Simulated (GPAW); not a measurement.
**STM contrast on alpha-Ga2Se3 ferroelectric layer monolayer**

What would a tunnelling microscope show on alpha-Ga2Se3 ferroelectric layer monolayer?

Method: GPAW, PAW setups; layer in a repeated cell with vacuum, relaxation of atoms and in-plane cell, in the first sound run; inputs show where later runs differ, in GPAW 26.7.0.

## 1. The starting structure

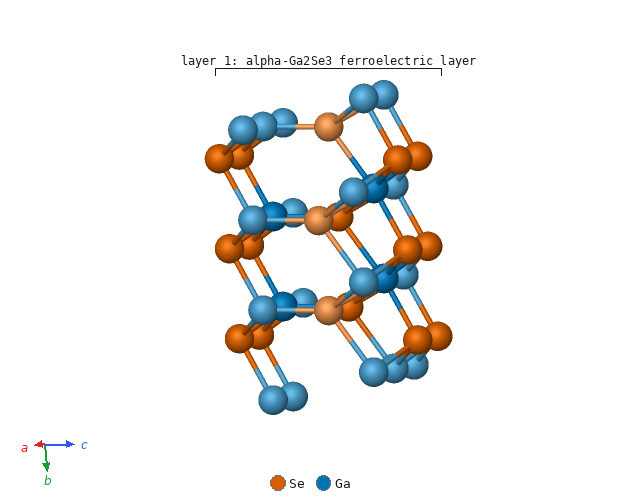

The starting structure, seen from the side, with the c axis across the page (selenium orange, gallium blue). 1×2×1 cells are drawn. Some periodic images of atoms are drawn too.

The cell holds 5 atoms: 3 Se and 2 Ga. Cell: a = 3.840 Å, b = 3.840 Å, c = 20.570 Å, α = 90.0°, β = 90.0°, γ = 120.0°. Vacuum lies along c.

## 2. Relaxation

The atoms are relaxed first, since the surface dipole, and with it the work function, follows the positions of the outer layers.

The input, run.py:

```python
import json
import numpy as np
from ase import Atoms
from ase.filters import FrechetCellFilter
from ase.optimize import BFGS
from gpaw import GPAW, PW

slab = Atoms(
    ['Se', 'Ga', 'Se', 'Ga', 'Se'],
    positions=[
        [0.00000, 0.00000, 7.00000],
        [-0.00000, 2.21703, 8.23952],
        [-0.00000, 2.21703, 10.65952],
        [1.92000, 1.10851, 12.32015],
        [0.00000, 0.00000, 13.57015]],
    cell=[[3.84, 0.0, 0.0], [-1.92, 3.32554, 0.0], [0.0, 0.0, 20.5701]],
    pbc=[True, True, True])

slab.calc = GPAW(mode=PW(600), xc='PBE', kpts={'size': (9, 9, 1), 'gamma': True},
                 occupations={'name': 'fermi-dirac', 'width': 0.05}, nbands='200%',
                 convergence={'density': 1e-05}, maxiter=200,
                 symmetry={'tolerance': 1e-3}, txt='slab.txt')
result = {}
# The in-plane cell is free; stress needs a cell that repeats along all three vectors
path = []
opt = BFGS(FrechetCellFilter(slab, mask=[1, 1, 0, 0, 0, 1]), maxstep=0.2)
opt.attach(lambda: path.append((slab.get_potential_energy(), slab.positions.tolist(), slab.get_forces().tolist())))
result['relaxed'] = bool(opt.run(fmax=0.02, steps=45))
result['path'] = path
result['cell'] = slab.cell.tolist()
print('in-plane lattice', slab.cell.cellpar().round(4)[[0, 1, 5]])
energy = slab.get_potential_energy()
fermi = slab.calc.get_fermi_level()
v = slab.calc.get_electrostatic_potential().mean((0, 1)) - fermi
n = slab.calc.get_pseudo_density().mean((0, 1))
L = slab.cell[2, 2]
z = np.arange(len(v)) * L / len(v)
low, high = slab.positions[:, 2].min(), slab.positions[:, 2].max()
below, above = np.interp([low - 4.8, high + 4.8], z, v)
slopes = [np.interp(x, z, np.gradient(v, z)) for x in (low - 4.8, high + 4.8)]
eps = np.array([[slab.calc.get_eigenvalues(k, s) for k in range(len(slab.calc.get_ibz_k_points()))]
                for s in range(slab.calc.get_number_of_spins())]) - fermi
top, bottom = eps[eps < 0].max(), eps[eps > 0].min()
dipole = slab.get_dipole_moment()[2]
print(f'energy {energy:.4f} eV, Fermi level {fermi:.4f} eV, dipole {dipole:.5f} e A')
print(f'potential 4.8 A off the faces, from the Fermi level: lower {below:.4f} eV, upper {above:.4f} eV')
print(f'slope of the potential there: lower {slopes[0]:.5f}, upper {slopes[1]:.5f} eV/A')
print(f'nearest levels on the mesh: {top:.4f} and {bottom:.4f} eV')
print('magnetic moment', round(slab.get_magnetic_moment(), 3))
result.update(energy=energy, fermi=fermi, dipole=dipole, below=below, above=above, slopes=slopes, edges=[top, bottom],
              z=z.tolist(), v=v.tolist(), n=n.tolist(), positions=slab.positions.tolist(),
              forces=slab.get_forces(apply_constraint=False).tolist(), moments=slab.get_magnetic_moments().tolist())
json.dump(result, open('result.json', 'w'))
```

Command:

```bash
$ OMP_NUM_THREADS=1 OPENBLAS_NUM_THREADS=1 python run.py
```

The log of the run:

```text
Step          Energy          fmax
BFGS:    0      -18.827075        0.651035
BFGS:    1      -18.834896        0.561569
BFGS:    2      -18.860385        0.427691
BFGS:    3      -18.863869        0.390264
BFGS:    4      -18.873516        0.234620
BFGS:    5      -18.874738        0.205220
BFGS:    6      -18.878676        0.055712
BFGS:    7      -18.878966        0.052267
BFGS:    8      -18.879180        0.053158
BFGS:    9      -18.879376        0.046619
BFGS:   10      -18.879684        0.032119
BFGS:   11      -18.879847        0.032609
BFGS:   12      -18.879899        0.022128
BFGS:   13      -18.879915        0.011949
in-plane lattice [  3.8425   3.8425 120.    ]
energy -18.8799 eV, Fermi level -0.4203 eV, dipole -0.13471 e A
potential 4.8 A off the faces, from the Fermi level: lower 4.7854 eV, upper 5.2113 eV
slope of the potential there: lower -0.09265, upper -0.09258 eV/A
nearest levels on the mesh: -0.5408 and 0.4213 eV
magnetic moment 0.0
```

Wall time 7.2 min (1 thread of Intel Xeon Platinum 8488C (Sapphire Rapids), shared host); peak memory 0.4 GiB.

This step gave:

```
dipole along the normal                    : -0.1347 e·Å
levels nearest the Fermi level on the mesh : -0.5408, 0.4213 eV from the Fermi level
```

The electrostatic potential energy of an electron (without an applied field's), less the Fermi level, planar mean oscillates, so the rows of the table below give means over windows of 2 Å about each position, cut where the curve ends. Its maxima inside the range that stand out by 2 % of the span (Å: eV): 7.8: -8.18, 9.5: 2.18, 11.5: -2.24, 12.8: -5.79. Its minima: 7.1: -15.8, 8.2: -9.81, 10.6: -13.6, 12.3: -8.79, 13.5: -14.4.

Table of electrostatic potential energy of an electron (without an applied field's), less the Fermi level, planar mean by z; means over each step:

| z (Å) | electrostatic potential energy of an electron (without an applied field's), less the Fermi level, planar mean (eV) |
| --- | --- |
| 0 | 4.95 |
| 2 | 4.82 |
| 4 | 4.62 |
| 6 | 0.297 |
| 8 | -9.06 |
| 10 | -3.83 |
| 12 | -5.69 |
| 14 | -3.87 |
| 16 | 5.34 |
| 18 | 5.24 |
| 20 | 5.08 |

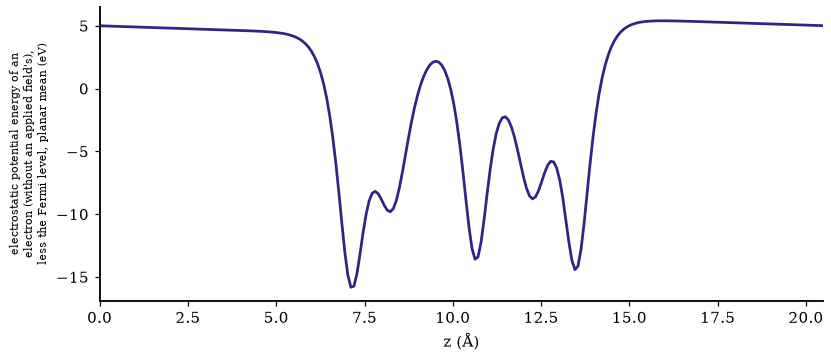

Electrostatic potential energy of an electron (without an applied field's), less the Fermi level, planar mean against z.

The pseudo valence density, planar mean oscillates, so the rows of the table below give means over windows of 2 Å about each position, cut where the curve ends. Its maxima inside the range that stand out by 2 % of the span (Å: e/Å³): 6.7: 0.293, 7.5: 0.398, 8.7: 0.139, 10.3: 0.291, 11.1: 0.334, 13.0: 0.385, 13.9: 0.294. Its minima: 7.0: 0.198, 8.4: 0.0529, 9.3: 0.108, 10.6: 0.171, 12.2: 0.0518, 13.5: 0.178.

The pseudo valence density, planar mean by z; means over each step:

| z (Å) | pseudo valence density, planar mean (e/Å³) |
| --- | --- |
| 2 | 1.7e-6 |
| 4 | 6.4e-4 |
| 6 | 0.114 |
| 8 | 0.208 |
| 10 | 0.193 |
| 12 | 0.223 |
| 14 | 0.196 |
| 16 | 0.00427 |
| 18 | 1.2e-5 |

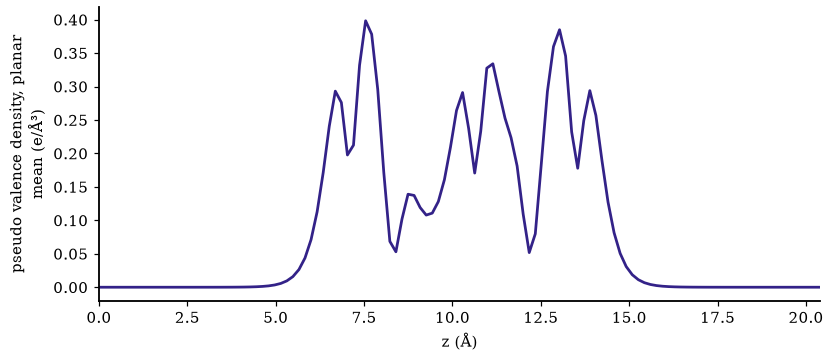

Pseudo valence density, planar mean, plotted against z.

The relaxation lowered the energy of the cell by 0.0528 eV (energies extrapolated to zero smearing; the optimiser's log prints free energies). The largest force left on a free atom is 0.012 eV/Å.

## 3. Plane waves, PBE

The work function is the vacuum plateau of the electrostatic potential less the Fermi level; a dipole layer lets the two faces have plateaus of their own.

This step: GPAW, PAW setups; slab in vacuum (GPAW 26.7.0).

The cell differs from the one that the last finished run ended in (c 20.570 → 20.373 Å).

The input, run.py:

```python
import json
import numpy as np
from ase import Atoms
from ase.dft.stm import STM
from gpaw import GPAW, PW

slab = Atoms(
    ['Se', 'Ga', 'Se', 'Ga', 'Se'],
    positions=[
        [-0.00000, 0.00000, 7.00000],
        [-0.00000, 2.21846, 8.15283],
        [-0.00000, 2.21846, 10.52632],
        [1.92124, 1.10922, 12.11846],
        [0.00000, -0.00000, 13.37300]],
    cell=[[3.84247, -0.0, 0.0], [-1.92124, 3.32768, 0.0], [0.0, 0.0, 20.373]],
    pbc=[True, True, False])

slab.calc = GPAW(mode=PW(400), xc='PBE', kpts={'size': (9, 9, 1), 'gamma': True},
                 occupations={'name': 'fermi-dirac', 'width': 0.05}, nbands='200%',
                 convergence={'density': 1e-05}, maxiter=200,
                 poissonsolver={'dipolelayer': 'xy'},
                 symmetry={'tolerance': 1e-3}, txt='slab.txt')
result = {}
energy = slab.get_potential_energy()
fermi = slab.calc.get_fermi_level()
v = slab.calc.get_electrostatic_potential().mean((0, 1)) - fermi
n = slab.calc.get_pseudo_density().mean((0, 1))
L = slab.cell[2, 2]
z = np.arange(len(v)) * L / len(v)
low, high = slab.positions[:, 2].min(), slab.positions[:, 2].max()
below, above = np.interp([low - 4.8, high + 4.8], z, v)
slopes = [np.interp(x, z, np.gradient(v, z)) for x in (low - 4.8, high + 4.8)]
eps = np.array([[slab.calc.get_eigenvalues(k, s) for k in range(len(slab.calc.get_ibz_k_points()))]
                for s in range(slab.calc.get_number_of_spins())]) - fermi
top, bottom = eps[eps < 0].max(), eps[eps > 0].min()
dipole = slab.get_dipole_moment()[2]
print(f'energy {energy:.4f} eV, Fermi level {fermi:.4f} eV, dipole {dipole:.5f} e A')
print(f'potential 4.8 A off the faces, from the Fermi level: lower {below:.4f} eV, upper {above:.4f} eV')
print(f'slope of the potential there: lower {slopes[0]:.5f}, upper {slopes[1]:.5f} eV/A')
print(f'nearest levels on the mesh: {top:.4f} and {bottom:.4f} eV')
print('magnetic moment', round(slab.get_magnetic_moment(), 3))
result.update(energy=energy, fermi=fermi, dipole=dipole, below=below, above=above, slopes=slopes, edges=[top, bottom],
              z=z.tolist(), v=v.tolist(), n=n.tolist(), positions=slab.positions.tolist(),
              forces=slab.get_forces(apply_constraint=False).tolist(), moments=slab.get_magnetic_moments().tolist())

# Images need the states of the whole zone, up to time reversal
slab.calc = slab.calc.fixed_density(symmetry={'point_group': False}, txt='states.txt', nbands='290%',
                                    convergence={'bands': 'CBM+1.8'})
stm = STM(slab)
result['stm'] = []
for bias in [-2.0, -1.0, 1.5]:
    height = high + 4.0
    current = stm.get_averaged_current(bias, height)
    x, y, h = stm.scan(bias, current)
    i, f = divmod(height / L * stm.ldos.shape[2], 1)
    I = abs((1 - f) * stm.ldos[:, :, int(i)] + f * stm.ldos[:, :, int(i) + 1])
    print(f'bias {bias} V: mean current at 4.0 A {current:.4e}, corrugation {np.ptp(h):.4f} A')
    result['stm'].append(dict(bias=bias, current=current, h=(h - high).tolist(), I=I.tolist()))
json.dump(result, open('result.json', 'w'))
```

The log of the run:

```text
energy -18.8475 eV, Fermi level -0.3771 eV, dipole -0.08084 e A
potential 4.8 A off the faces, from the Fermi level: lower 4.4274 eV, upper 5.5706 eV
slope of the potential there: lower -0.00003, upper 0.00005 eV/A
nearest levels on the mesh: -0.5302 and 0.4103 eV
magnetic moment 0.0
bias -2.0 V: mean current at 4.0 A 6.6865e-06, corrugation 0.2991 A
bias -1.0 V: mean current at 4.0 A 1.1838e-06, corrugation 0.2941 A
bias 1.5 V: mean current at 4.0 A 3.6214e-06, corrugation 0.1646 A
```

It took 73 s on 1 thread; peak memory 0.39 GiB.

Numbers from this step:

```
dipole along the normal                    : -0.08084 e·Å
levels nearest the Fermi level on the mesh : -0.5302, 0.4103 eV from the Fermi level
upper work function                        : 5.571 eV
lower work function                        : 4.427 eV
corrugation -2                             : 0.2991 Å
corrugation -1                             : 0.2941 Å
corrugation 1.5                            : 0.1646 Å
upper ionisation energy                    : 6.101 eV
```

The electrostatic potential energy of an electron (without an applied field's), less the Fermi level, planar mean oscillates, so the rows of the table below give means over windows of 1.8 Å about each position, cut where the curve ends. Its maxima inside the range that stand out by 2 % of the span (Å: eV): 7.6: -8.22, 9.4: 2.16, 11.4: -2.23, 12.6: -5.81. Its minima: 7.0: -15.9, 8.1: -9.81, 10.5: -13.6, 12.1: -8.72, 13.4: -14.4.

Table of electrostatic potential energy of an electron (without an applied field's), less the Fermi level, planar mean by z; means over each step:

| z (Å) | electrostatic potential energy of an electron (without an applied field's), less the Fermi level, planar mean (eV) |
| --- | --- |
| 0.90 | 4.49 |
| 2.70 | 4.43 |
| 4.50 | 4.36 |
| 6.30 | -3.69 |
| 8.10 | -7.34 |
| 9.90 | -3.89 |
| 11.70 | -5.73 |
| 13.50 | -6.39 |
| 15.30 | 5.19 |
| 17.10 | 5.57 |
| 18.90 | 5.57 |

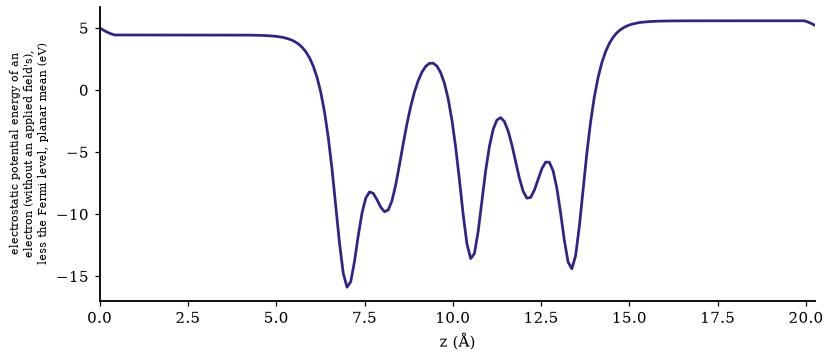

Electrostatic potential energy of an electron (without an applied field's), less the Fermi level, planar mean, plotted against z.

The pseudo valence density, planar mean oscillates, so the rows of the table below give means over windows of 1 Å about each position, cut where the curve ends. Its maxima inside the range that stand out by 2 % of the span (Å: e/Å³): 6.6: 0.296, 7.4: 0.399, 8.7: 0.142, 10.2: 0.289, 11.0: 0.331, 12.9: 0.383, 13.8: 0.292. Its minima: 7.0: 0.187, 8.3: 0.0530, 9.1: 0.108, 10.6: 0.195, 12.1: 0.0494, 13.4: 0.178.

Table of pseudo valence density, planar mean by z; means over each step:

| z (Å) | pseudo valence density, planar mean (e/Å³) |
| --- | --- |
| 3 | 2.3e-5 |
| 4 | 4.3e-4 |
| 5 | 0.00806 |
| 6 | 0.122 |
| 7 | 0.281 |
| 8 | 0.184 |
| 9 | 0.123 |
| 10 | 0.220 |
| 11 | 0.273 |
| 12 | 0.142 |
| 13 | 0.300 |
| 14 | 0.198 |
| 15 | 0.0245 |
| 16 | 0.00124 |
| 17 | 6.7e-5 |
| 18 | 3.6e-6 |

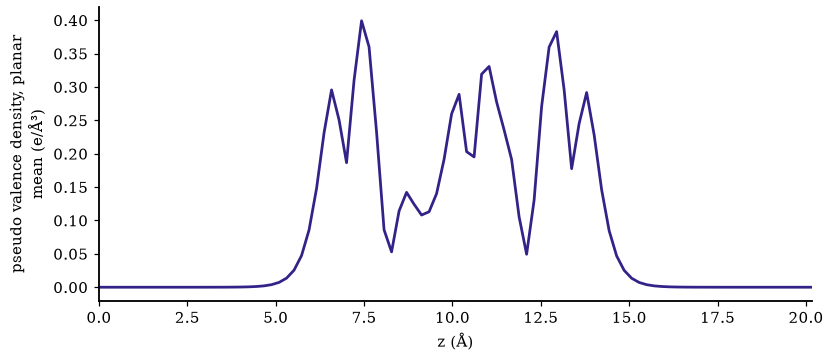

Pseudo valence density, planar mean, plotted against z.

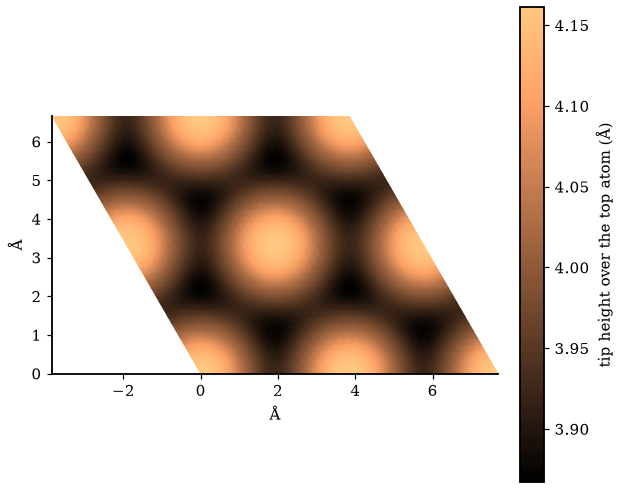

Tip height over the top atom over a1 and a2. Sample bias -2 V, constant current at the mean current 4.0 Å over the top atom. The cell is repeated, with its origin at the lower left corner.

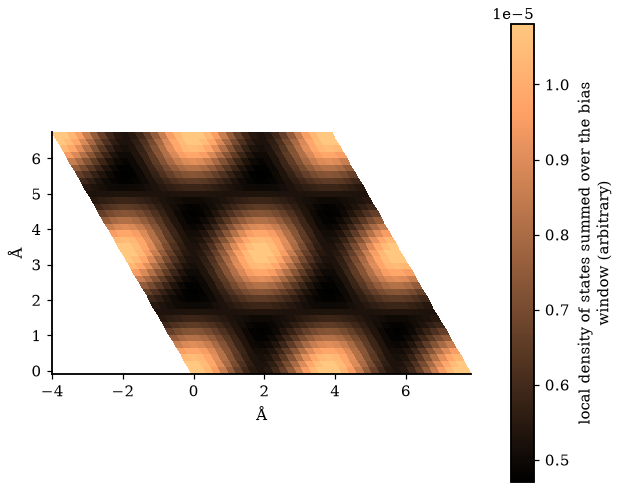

Local density of states summed over the bias window over a1 and a2. Sample bias -2 V, constant height 4.0 Å over the top atom. The cell is repeated, with its origin at the lower left corner.

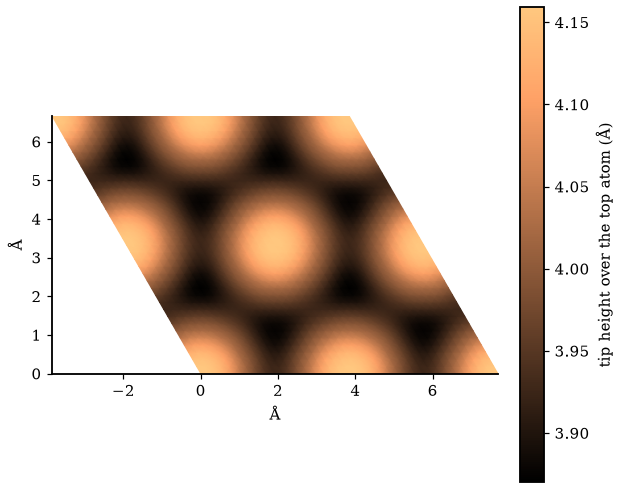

Tip height over the top atom over a1 and a2. Sample bias -1 V, constant current at the mean current 4.0 Å over the top atom. The cell is repeated, with its origin at the lower left corner.

(Continued in part 2 of 2.)

[Logs are printed without paths, hosts, clocks, repeated set-up lines and the standing remarks that a program may print on its own settings, such as how far it seeks lower states.]

[Hosts, paths, dates, database ids (printed as entryN), source tags and the programs' standing remarks are cut or masked in the printed files.]
